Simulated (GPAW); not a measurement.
# Where the electrons go in TiRh₃

TiRh₃ (space group Pm3̄m, No. 221), with a = 3.855 Å. The map shows the electron density less that of free, spherical, neutral atoms set at the same places, in a plane through a Rh atom and its nearest neighbour. It comes from a PBE density from GPAW (a 450 eV cutoff and 6 × 6 × 6 k-points). The cell and the atoms were relaxed with PBE first. Orange marks more electrons than in the free atoms, purple fewer; grey discs hide the 0.65 Å about each nucleus in or near the plane.

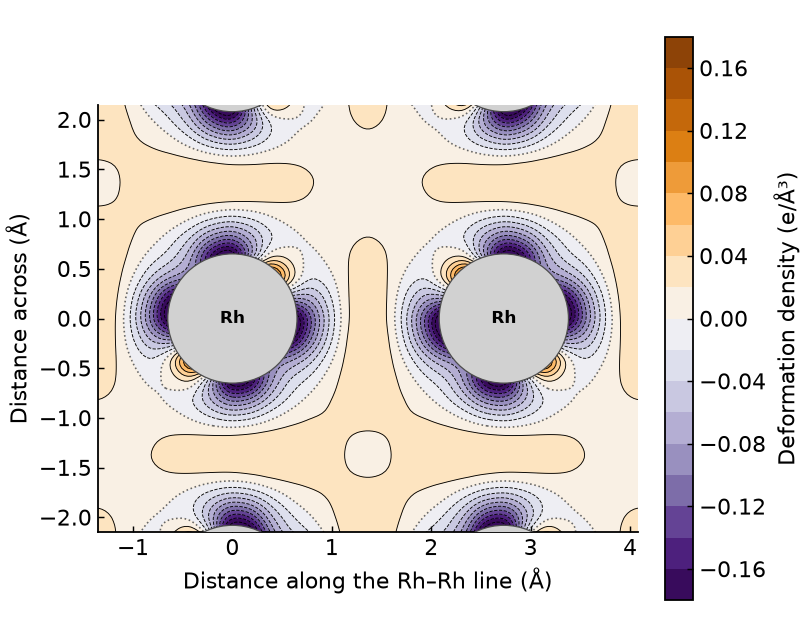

The two atoms are 2.73 Å apart, and the deformation density between them is highest about halfway, at 0.044 e/Å³. There is no strong ridge between the nuclei, as is usual for metals, whose bonding electrons are spread over the whole crystal. In the whole cell, more than half an ångström from the nuclei, the deformation density runs from −0.300 to 0.186 e/Å³. The structure is taken as given: this run doesn't tell whether it is the form that the compound takes at room conditions.

Unless a measurement is named, the values are calculated.

Cost of the run (GPAW, SCF and density, PBE, TiRh3, 4 atoms, k-mesh 6×6×6, cutoff 450 eV): 22 s of wall time on 4 MPI ranks of Arm Neoverse N1, shared host.
